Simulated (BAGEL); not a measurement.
# C4H6O2 (2,3-butanedione) at HF/6-31G(d) (density fitting with cc-pvqz-jkfit, spherical functions)

Aim: the vertical singlet–triplet gap of C4H6O2 (2,3-butanedione) at HF/6-31G* (density fitting with cc-pvqz-jkfit, spherical functions), from 2 runs. 

The calculation is run with BAGEL 1.2.2.

1 further run of the same task is left out (it didn't finish). Runs told in other sessions of the task aren't counted.

## Step 1: The system as given

C4H6O2: 12 atoms, total charge 0, spin state singlet. As SMILES, `CC(=O)C(C)=O`. The shape is that of a PBE0-D4/def2-TZVP optimisation. This is one conformer, not always the lowest.

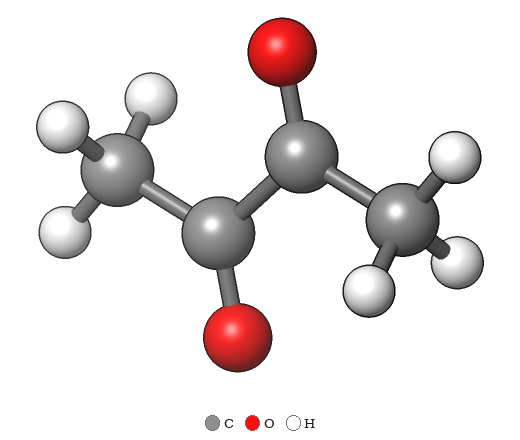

The structure, seen from a chosen angle (carbon grey, oxygen red, hydrogen white).

## Step 2: A single-point energy at HF/6-31G(d) (density fitting with cc-pvqz-jkfit, spherical functions)

Input file job.json:

```json
{ "bagel" : [

{
  "title" : "molecule",
  "basis" : "6-31gs.json",
  "df_basis" : "cc-pvqz-jkfit",
  "angstrom" : true,
  "geometry" : [
    { "atom" : "C", "xyz" : [      -0.688340,      -0.892650,       1.604850 ] },
    { "atom" : "C", "xyz" : [       0.237920,      -0.552130,       0.483780 ] },
    { "atom" : "O", "xyz" : [       1.305870,      -1.077900,       0.298790 ] },
    { "atom" : "C", "xyz" : [      -0.237600,       0.552640,      -0.483350 ] },
    { "atom" : "C", "xyz" : [       0.688160,       0.892370,      -1.605080 ] },
    { "atom" : "O", "xyz" : [      -1.305030,       1.079210,      -0.297700 ] },
    { "atom" : "H", "xyz" : [      -0.252440,      -1.678910,       2.217350 ] },
    { "atom" : "H", "xyz" : [      -1.655630,      -1.207040,       1.205320 ] },
    { "atom" : "H", "xyz" : [      -0.887480,      -0.001920,       2.205750 ] },
    { "atom" : "H", "xyz" : [       1.655960,       1.206070,      -1.206270 ] },
    { "atom" : "H", "xyz" : [       0.252400,       1.678870,      -2.217390 ] },
    { "atom" : "H", "xyz" : [       0.886210,       0.001410,      -2.206020 ] }
  ]
},

{
  "title" : "hf",
  "charge" : 0
},

{
  "title" : "print",
  "file" : "orbitals.molden",
  "orbitals" : true
}

]}
```

The basis set 6-31G* is read from a file made from the Basis Set Exchange's data (not shown).

Started as:

```bash
BAGEL_NUM_THREADS=1 BAGEL job.json > job.out
```

The log of the run:

```text
* using 1 threads per process

  ===============================================================
  ===============================================================

  *** Geometry ***

  { "atom" : "C", "xyz" : [     -1.300774,     -1.686864,      3.032727 ] },
  { "atom" : "C", "xyz" : [      0.449604,     -1.043374,      0.914212 ] },
  { "atom" : "O", "xyz" : [      2.467737,     -2.036936,      0.564631 ] },
  { "atom" : "C", "xyz" : [     -0.448999,      1.044338,     -0.913399 ] },
  { "atom" : "C", "xyz" : [      1.300434,      1.686335,     -3.033162 ] },
  { "atom" : "O", "xyz" : [     -2.466149,      2.039411,     -0.562571 ] },
  { "atom" : "H", "xyz" : [     -0.477042,     -3.172680,      4.190184 ] },
  { "atom" : "H", "xyz" : [     -3.128687,     -2.280975,      2.277725 ] },
  { "atom" : "H", "xyz" : [     -1.677094,     -0.003628,      4.168263 ] },
  { "atom" : "H", "xyz" : [      3.129311,      2.279142,     -2.279520 ] },
  { "atom" : "H", "xyz" : [      0.476967,      3.172605,     -4.190260 ] },
  { "atom" : "H", "xyz" : [      1.674694,      0.002665,     -4.168774 ] },

  Number of auxiliary basis functions:      942

  Since a DF basis is specified, we compute 2- and 3-index integrals:
    o Being stored without compression. Storage requirement is 0.069 GB

  Number of basis functions:       96
  Number of electrons      :       46

    * METHOD: MOLECULE                             1.18

  *** RHF ***

  === Nuclear Repulsion ===
   227.1819163272

      * DIIS with orbital gradients will be used.

  === RHF iteration (6-31gs.json) ===
      0       -304.33295979          0.02197673           0.22
      1       -304.50104037          0.01845888           0.22
      2       -304.68100443          0.00213272           0.22
      3       -304.68590374          0.00071509           0.22
      4       -304.68655060          0.00025193           0.22
      5       -304.68669681          0.00007945           0.21
      6       -304.68670778          0.00002207           0.22
      7       -304.68670845          0.00000730           0.23
      8       -304.68670850          0.00000121           0.21
      9       -304.68670851          0.00000035           0.21
     10       -304.68670851          0.00000020           0.21
     11       -304.68670851          0.00000004           0.22
     12       -304.68670851          0.00000002           0.21
     13       -304.68670851          0.00000001           0.22
    * SCF iteration converged.

    * Permanent dipole moment:
           (    0.000495,     0.000745,     0.000609) a.u.

    * METHOD: HF                                   3.44

    * METHOD: PRINT                                0.02

  ===============================================================
```

Run time: 4.8 s. Hardware: 1 thread of Arm Neoverse V1, shared host; peak memory 0.23 GiB.

## Step 3: The triplet

Input file input.json:

```json
{ "bagel" : [

{
  "title" : "molecule",
  "basis" : "6-31gs.json",
  "df_basis" : "cc-pvqz-jkfit",
  "angstrom" : "true",
  "geometry" : [
    { "atom" : "C", "xyz" : [      -0.688340,      -0.892650,       1.604850 ] },
    { "atom" : "C", "xyz" : [       0.237920,      -0.552130,       0.483780 ] },
    { "atom" : "O", "xyz" : [       1.305870,      -1.077900,       0.298790 ] },
    { "atom" : "C", "xyz" : [      -0.237600,       0.552640,      -0.483350 ] },
    { "atom" : "C", "xyz" : [       0.688160,       0.892370,      -1.605080 ] },
    { "atom" : "O", "xyz" : [      -1.305030,       1.079210,      -0.297700 ] },
    { "atom" : "H", "xyz" : [      -0.252440,      -1.678910,       2.217350 ] },
    { "atom" : "H", "xyz" : [      -1.655630,      -1.207040,       1.205320 ] },
    { "atom" : "H", "xyz" : [      -0.887480,      -0.001920,       2.205750 ] },
    { "atom" : "H", "xyz" : [       1.655960,       1.206070,      -1.206270 ] },
    { "atom" : "H", "xyz" : [       0.252400,       1.678870,      -2.217390 ] },
    { "atom" : "H", "xyz" : [       0.886210,       0.001410,      -2.206020 ] }
  ]
},

{
  "title" : "uhf",
  "nopen" : 2
},

{
  "title" : "print",
  "file" : "orbitals.molden",
  "orbitals" : "true"
}

]}
```

The basis set 6-31G* is read from a file made from the Basis Set Exchange's data (not shown).

Started as:

```bash
BAGEL_NUM_THREADS=1 BAGEL input.json > input.out
```

The log of the run:

```text
* using 1 threads per process

  ===============================================================
  ===============================================================

  *** Geometry ***

  { "atom" : "C", "xyz" : [     -1.300774,     -1.686864,      3.032727 ] },
  { "atom" : "C", "xyz" : [      0.449604,     -1.043374,      0.914212 ] },
  { "atom" : "O", "xyz" : [      2.467737,     -2.036936,      0.564631 ] },
  { "atom" : "C", "xyz" : [     -0.448999,      1.044338,     -0.913399 ] },
  { "atom" : "C", "xyz" : [      1.300434,      1.686335,     -3.033162 ] },
  { "atom" : "O", "xyz" : [     -2.466149,      2.039411,     -0.562571 ] },
  { "atom" : "H", "xyz" : [     -0.477042,     -3.172680,      4.190184 ] },
  { "atom" : "H", "xyz" : [     -3.128687,     -2.280975,      2.277725 ] },
  { "atom" : "H", "xyz" : [     -1.677094,     -0.003628,      4.168263 ] },
  { "atom" : "H", "xyz" : [      3.129311,      2.279142,     -2.279520 ] },
  { "atom" : "H", "xyz" : [      0.476967,      3.172605,     -4.190260 ] },
  { "atom" : "H", "xyz" : [      1.674694,      0.002665,     -4.168774 ] },

  Number of auxiliary basis functions:      942

  Since a DF basis is specified, we compute 2- and 3-index integrals:
    o Being stored without compression. Storage requirement is 0.069 GB

  Number of basis functions:       96
  Number of electrons      :       46

    * METHOD: MOLECULE                             1.20

  *** Open-shell HF ***

  === Nuclear Repulsion ===
   227.1819163272

      * DIIS with orbital gradients will be used.

  === UHF iteration (6-31gs.json) ===
      0       -304.23057132          0.03942590           0.45
      1       -304.38538505          0.03415723           0.44
      2       -304.44398365          0.02782584           0.43
      3       -304.56443147          0.00170591           0.43
      4       -304.56811970          0.00093743           0.42
      5       -304.56974647          0.00059005           0.42
      6       -304.57065210          0.00015749           0.43
      7       -304.57069138          0.00004202           0.42
      8       -304.57069284          0.00001571           0.42
      9       -304.57069306          0.00000632           0.42
     10       -304.57069313          0.00000356           0.42
     11       -304.57069316          0.00000256           0.42
     12       -304.57069318          0.00000145           0.42
     13       -304.57069319          0.00000131           0.43
     14       -304.57069319          0.00000115           0.44
     15       -304.57069319          0.00000134           0.44
     16       -304.57069319          0.00000108           0.44
     17       -304.57069318          0.00000068           0.44
     18       -304.57069318          0.00000040           0.42
     19       -304.57069318          0.00000034           0.43
     20       -304.57069318          0.00000022           0.43
     21       -304.57069318          0.00000022           0.42
     22       -304.57069319          0.00000018           0.42
     23       -304.57069318          0.00000016           0.43
     24       -304.57069319          0.00000011           0.42
     25       -304.57069319          0.00000010           0.42
     26       -304.57069319          0.00000010           0.43
     27       -304.57069319          0.00000010           0.44
     28       -304.57069319          0.00000009           0.44
     29       -304.57069319          0.00000009           0.43
     30       -304.57069319          0.00000008           0.45
     31       -304.57069319          0.00000007           0.44
     32       -304.57069319          0.00000007           0.43
     33       -304.57069319          0.00000005           0.44
     34       -304.57069319          0.00000004           0.44
     35       -304.57069319          0.00000003           0.45
     36       -304.57069319          0.00000003           0.44
     37       -304.57069319          0.00000003           0.44
     38       -304.57069319          0.00000003           0.42
     39       -304.57069319          0.00000003           0.44
     40       -304.57069319          0.00000002           0.43
     41       -304.57069319          0.00000001           0.44
    * SCF iteration converged.

    * S^2 (UHF) is 2.0654

    * Permanent dipole moment:
           (    0.000472,     0.000656,     0.000592) a.u.

    * METHOD: UHF                                 18.51

    * METHOD: PRINT                                0.02

  ===============================================================
```

Wall time 20 s (1 thread of Arm Neoverse V1, shared host); peak memory 0.23 GiB.

## Step 4: Results

Level: HF/6-31G* (density fitting with cc-pvqz-jkfit, spherical functions).

| quantity | value |
| --- | --- |
| singlet: total energy | -304.68671 Eh |
| singlet: dipole moment | 0.00 D |
| singlet: HOMO energy | -11.00 eV |
| singlet: LUMO energy | 2.13 eV |
| singlet: HOMO–LUMO gap | 13.13 eV |
| triplet: total energy | -304.57069 Eh |
| triplet: dipole moment | 0.00 D |
| triplet: ⟨S²⟩ | 2.065 |
| vertical energy of the triplet above the singlet | 3.157 eV |

At this shape the triplet lies 3.16 eV (305 kJ/mol) above the singlet.
